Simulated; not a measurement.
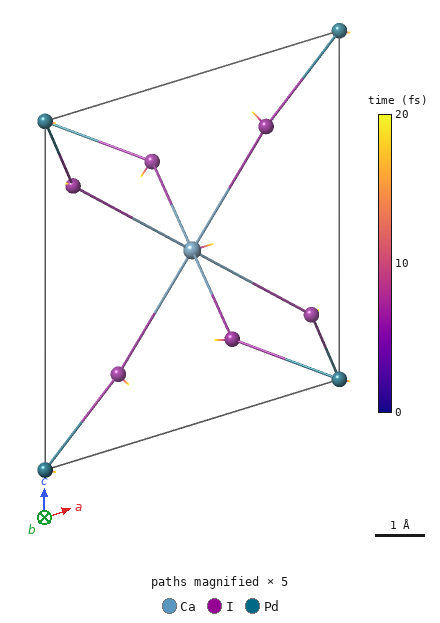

A Born-Oppenheimer molecular dynamics run of an 8-atom cell of CaPdI6, 20 fs long. Lines trace each atom's path, coloured by time; spheres stand at the starting positions. The excursions are magnified 5 times. Seen along the b axis in the reduced simulation cell.

Method: DFT, PAW plane waves, PBEsol. Set-up: plane-wave cutoff 420 eV; k-point mesh 3 × 3 × 2; Fermi-Dirac smearing 0.15 eV; Nosé-Hoover thermostat (NVT); set temperature 600 K; time step 0.5 fs.

Question: Describe the motion.

Answer: In the second half of the run the atoms are, in the root-mean-square, this far from where they began (common drift taken out): Ca 0.07 Å, I 0.05 Å, Pd 0.04 Å. The run lasts only 20 fs, too short to tell vibration from diffusion.

The run behind this (8 atoms in its input) took 4 min (wall time) on 2 threads of Arm Neoverse V2. The host was shared, so the time is rough. The program was a development build.
